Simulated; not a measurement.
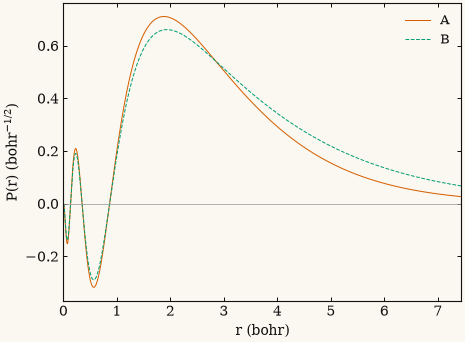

Two charge states of mendelevium were computed: Md in [Rn] 5f11 6d2 7s2 (open shells shared over both j by 2j + 1); Md⁺ in [Rn] 5f11 6d1 7s2 (open shells shared over both j by 2j + 1). Level of theory: Dirac Kohn-Sham, LDA (Slater exchange, Perdew-Wang correlation), spin-unpolarised, spherical densities, finite nucleus. Computed with the in-house radial solver.

The plot shows P(r) = r R(r) of the 6d3/2 orbital in both runs (large components where relativistic).

Assign A and B.

Answer. A is Md⁺ in [Rn] 5f11 6d1 7s2 (open shells shared over both j by 2j + 1) (⟨r⟩ = 2.39 bohr, eigenvalue −10.6 eV); B is Md in [Rn] 5f11 6d2 7s2 (open shells shared over both j by 2j + 1) (⟨r⟩ = 2.66 bohr, eigenvalue −3.18 eV). Fewer electrons screen less, so the orbital shrinks.

Time and hardware: of two timed runs behind this, the shorter took 0.28 s of wall time and the longer 0.3 s, on one thread (processor not recorded).
